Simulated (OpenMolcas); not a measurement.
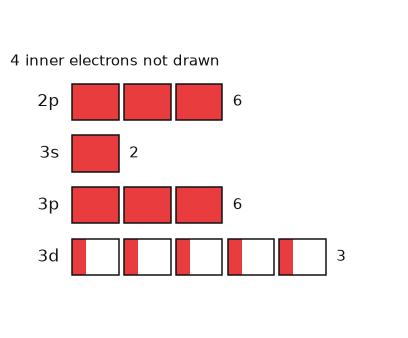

The outer shells of the leading configuration of the lowest level: a box for each of the 2l + 1 orbitals, shaded by the share of the shell that is filled, with the electron count at the right.

# Multiconfigurational calculation, with input and output: V²⁺ complex

V²⁺ with 6 ligands (F; octahedron, 2.17 Å), neutralised by 6 outer point charges of +0.67 e, whose field is part of the energies. Computed at this level: state-averaged SS-CASPT2, IPEA shift 0.25, imaginary shift 0.1 hartree, active space 3 electrons in the shell 3d, basis ANO-RCC-VDZP on the metal and ANO-RCC-VDZP on the ligands, DKH2 scalar Hamiltonian, spin-orbit coupling by RASSI with atomic mean-field integrals (OpenMolcas).

The input:
```
&GATEWAY
Coord
7

V 0.0 0.0 0.0
F 2.170000 0.000000 0.000000
F 0.000000 2.170000 0.000000
F -2.170000 0.000000 0.000000
F 0.000000 -2.170000 0.000000
F 0.000000 0.000000 2.170000
F 0.000000 0.000000 -2.170000
Basis=V.ANO-RCC-VDZP,F.ANO-RCC-VDZP
Group=XYZ
NoMove
AngMom=0.0 0.0 0.0
AMFI
RICD
XField
3 Angstrom 0
4.770000 0.000000 0.000000 0.666667
0.000000 4.770000 0.000000 0.666667
0.000000 0.000000 4.770000 0.666667
&SEWARD
&RASSCF
FileOrb=start.orb
Symmetry=1
Spin=4
nActEl=3 0 0
Inactive=18 21
Ras2=5 0
CIRoot=10 10 1
SDav=10
CIMx=300
Iter=150 100
PrWF=0.3
OrbListing=Nothing
MaxOrb=0
LevShft=1.0
>>> COPY $Project.JobIph JOB001
&RASSCF
FileOrb=start.orb
Symmetry=1
Spin=2
nActEl=3 0 0
Inactive=18 21
Ras2=5 0
CIRoot=40 40 1
SDav=40
CIMx=300
Iter=150 100
PrWF=0.3
OrbListing=Nothing
MaxOrb=0
LevShft=1.0
>>> COPY $Project.JobIph JOB002
&RASSI
NrOfJobIphs=2 10 40
1 2 3 4 5 6 7 8 9 10
1 2 3 4 5 6 7 8 9 10 11 12 13 14 15 16 17 18 19 20 21 22 23 24 25 26 27
28 29 30 31 32 33 34 35 36 37 38 39 40
IphNames
JOB001
JOB002
EJob
SpinOrbit
DIPRint=1.0
SOCoupling=1000.0
Subsets=2
Property=9
'ANGMOM' 1 'ANGMOM' 2 'ANGMOM' 3 'MLTPL  1' 1 'MLTPL  1' 2 'MLTPL  1' 3
'AMFI' 1 'AMFI' 2 'AMFI' 3
SOProperty=3
'ANGMOM' 1 'ANGMOM' 2 'ANGMOM' 3
>>> COPY JOB001 $Project.JobIph
&CASPT2
Multistate=10 1 2 3 4 5 6 7 8 9 10
NoMult
Frozen=6 9
IPEA=0.25
Imaginary=0.1
MaxIter=60
WThr=0.0 0.3 0.05
PrWF=0.5
NoMix
>>> COPY JOB002 $Project.JobIph
&CASPT2
Multistate=40 1 2 3 4 5 6 7 8 9 10 11 12 13 14 15 16 17 18 19 20 21 22
23 24 25 26 27 28 29 30 31 32 33 34 35 36 37 38 39 40
NoMult
Frozen=6 9
IPEA=0.25
Imaginary=0.1
MaxIter=60
WThr=0.0 0.3 0.05
PrWF=0.5
NoMix
```

The file start.orb holds starting orbitals from an earlier step. A driver script formed the levels outside the program, from RASSI's spin-orbit matrix and the CASPT2 energies (for multi-state variants, the effective Hamiltonian), averaged over the components of each term or state. The log and the time are those of the CASPT2 step.

Hardware: 1 thread of Arm Neoverse V1, 24 GiB of memory available, shared host.

Command:
```bash
OMP_NUM_THREADS=1 MOLCAS_MEM=2457 MOLCAS_PROJECT=a pymolcas a.inp > a.log  # once for each step of the input, in one work folder
```

Output (extracts):
```
--- CASPT2 ---
Orbital specifications:
      -----------------------

      Symmetry species                           1   2
                                                ag  au
      Frozen orbitals                            6   9
      Inactive orbitals                         12  12
      Active orbitals                            5   0
      Secondary orbitals                        34  40
      Deleted orbitals                           0   0
      Number of basis functions                 57  61
Type of calculation                        SS-CASPT2
      Fock operator                              state-specific
      IPEA shift                                 0.25
      Real shift                                 0.00
      Imaginary shift                            0.10
      The input orbitals will be transformed to quasi-canonical
Reference energy:       -1546.9119198737
      E2 (Non-variational):      -1.3379401489
      Shift correction:          -0.0011122965
      E2 (Variational):          -1.3390524454
      Total energy:           -1548.2509723190
      Residual norm:              0.0000003589
      Reference weight:           0.73976
      Contributions to the CASPT2 correlation energy
      Active & Virtual Only:         -0.0187852208
      One Inactive Excited:          -0.0194963730
      Two Inactive Excited:          -1.2996585551
Reference energy:       -1546.8766434150
      E2 (Non-variational):      -1.3367764792
      Shift correction:          -0.0011087416
      E2 (Variational):          -1.3378852208
      Total energy:           -1548.2145286358
      Residual norm:              0.0000005447
      Reference weight:           0.74001
      Contributions to the CASPT2 correlation energy
      Active & Virtual Only:         -0.0180202227
      One Inactive Excited:          -0.0214065067
      Two Inactive Excited:          -1.2973497498
::    CASPT2 Root  1     Total energy:  -1548.25097232
::    CASPT2 Root  2     Total energy:  -1548.21452864
::    CASPT2 Root  3     Total energy:  -1548.21454535
::    CASPT2 Root  4     Total energy:  -1548.21455487
::    CASPT2 Root  5     Total energy:  -1548.19134979
::    CASPT2 Root  6     Total energy:  -1548.19132470
::    CASPT2 Root  7     Total energy:  -1548.19132464
::    CASPT2 Root  8     Total energy:  -1548.14529081
::    CASPT2 Root  9     Total energy:  -1548.14528784
::    CASPT2 Root 10     Total energy:  -1548.14528933
--- CASPT2 ---
Orbital specifications:
      -----------------------

      Symmetry species                           1   2
                                                ag  au
      Frozen orbitals                            6   9
      Inactive orbitals                         12  12
      Active orbitals                            5   0
      Secondary orbitals                        34  40
      Deleted orbitals                           0   0
      Number of basis functions                 57  61
Type of calculation                        SS-CASPT2
      Fock operator                              state-specific
      IPEA shift                                 0.25
      Real shift                                 0.00
      Imaginary shift                            0.10
      The input orbitals will be transformed to quasi-canonical
Reference energy:       -1546.8365276509
      E2 (Non-variational):      -1.3450745941
      Shift correction:          -0.0011541554
      E2 (Variational):          -1.3462287495
      Total energy:           -1548.1827564004
      Residual norm:              0.0000001746
      Reference weight:           0.73727
      Contributions to the CASPT2 correlation energy
      Active & Virtual Only:         -0.0242093375
      One Inactive Excited:          -0.0211275002
      Two Inactive Excited:          -1.2997377563
Reference energy:       -1546.8365276509
      E2 (Non-variational):      -1.3450998448
      Shift correction:          -0.0011542885
      E2 (Variational):          -1.3462541333
      Total energy:           -1548.1827817842
      Residual norm:              0.0000001779
      Reference weight:           0.73725
      Contributions to the CASPT2 correlation energy
      Active & Virtual Only:         -0.0242105182
      One Inactive Excited:          -0.0211514237
      Two Inactive Excited:          -1.2997379029
::    CASPT2 Root  1     Total energy:  -1548.18275640
::    CASPT2 Root  2     Total energy:  -1548.18278178
::    CASPT2 Root  3     Total energy:  -1548.17893488
::    CASPT2 Root  4     Total energy:  -1548.17893964
::    CASPT2 Root  5     Total energy:  -1548.17893977
::    CASPT2 Root  6     Total energy:  -1548.15807579
::    CASPT2 Root  7     Total energy:  -1548.16139078
::    CASPT2 Root  8     Total energy:  -1548.16136555
::    CASPT2 Root  9     Total energy:  -1548.16138499
::    CASPT2 Root 10     Total energy:  -1548.14309234
::    CASPT2 Root 11     Total energy:  -1548.14308113
::    CASPT2 Root 12     Total energy:  -1548.14308602
::    CASPT2 Root 13     Total energy:  -1548.14062401
::    CASPT2 Root 14     Total energy:  -1548.14063344
::    CASPT2 Root 15     Total energy:  -1548.14082563
::    CASPT2 Root 16     Total energy:  -1548.13551021
::    CASPT2 Root 17     Total energy:  -1548.13576964
::    CASPT2 Root 18     Total energy:  -1548.12213208
::    CASPT2 Root 19     Total energy:  -1548.12215754
::    CASPT2 Root 20     Total energy:  -1548.12213421
::    CASPT2 Root 21     Total energy:  -1548.10056346
::    CASPT2 Root 22     Total energy:  -1548.10052780
::    CASPT2 Root 23     Total energy:  -1548.10041923
::    CASPT2 Root 24     Total energy:  -1548.10092239
::    CASPT2 Root 25     Total energy:  -1548.10094861
::    CASPT2 Root 26     Total energy:  -1548.10092196
::    CASPT2 Root 27     Total energy:  -1548.07418769
::    CASPT2 Root 28     Total energy:  -1548.07421126
::    CASPT2 Root 29     Total energy:  -1548.07944066
::    CASPT2 Root 30     Total energy:  -1548.07624875
```

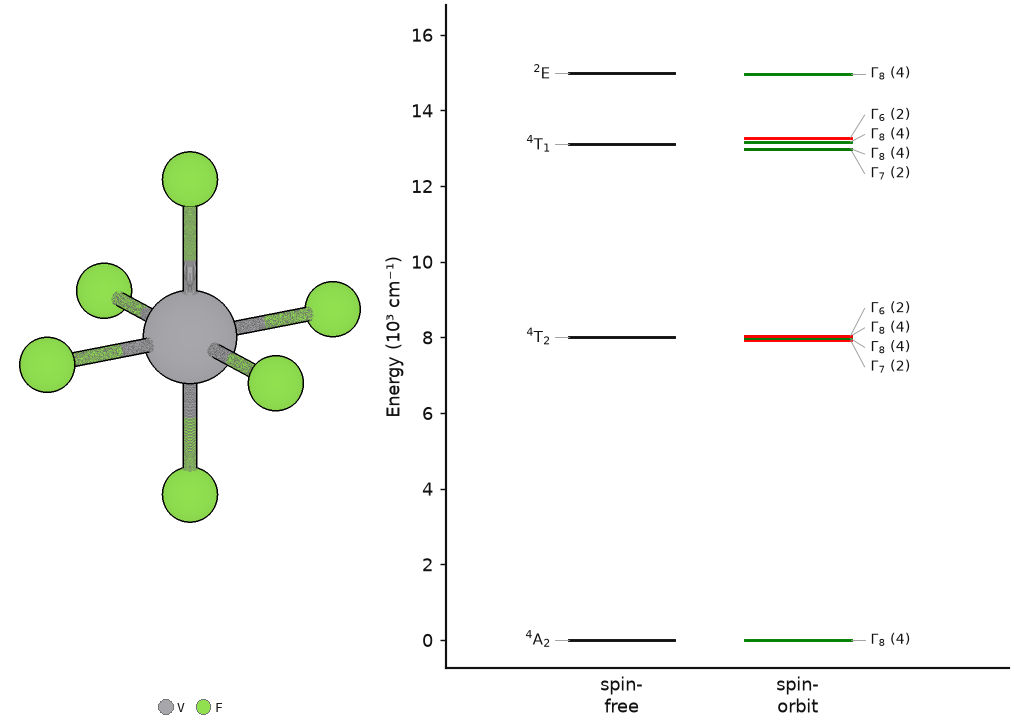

V²⁺ (3d³) with 6 ligands, F⁻, at 2.17 Å (arrangement: octahedron, Oh), neutralised by outer point charges of +0.67 e, and its levels. Labels give the representation in O, Td, D4 or D3 as the site allows (double group for half-integer spin) where it could be assigned and, in brackets, the degeneracy; spin-free states, where drawn, share the zero of the spin-orbit levels. The ground level is Γ₈, 4-fold degenerate, 100 % from states of spin multiplicity 4. The next level lies at 7,930 cm⁻¹ (Γ₇). The lowest spin-free state is ⁴A₂, from the free-ion F term; of the same spin there follow at 8,000 cm⁻¹ (⁴T₂) and 13,100 cm⁻¹ (⁴T₁) above it.

Results in brief:

| quantity | value |
| --- | --- |
| outcome | converged |
| energy of the lowest spin-free term | −1548.25097 hartree |
| energy of the lowest spin-orbit level | −1548.25102 hartree |
| CASPT2 correlation energy | −1.3391 hartree |
| largest spread among components of a term | 56.9 cm⁻¹ |
| lowest reference weight | 0.731 |
| wall time | 80 s |
| peak memory | 0.18 GiB |

Notes:

The components of ²E, which symmetry makes degenerate, are split by 57 cm⁻¹ in CASPT2. This is an artefact; the levels of such states rest on averages and are uncertain by about as much. To bear in mind: distances are set from ionic radii, not optimised.
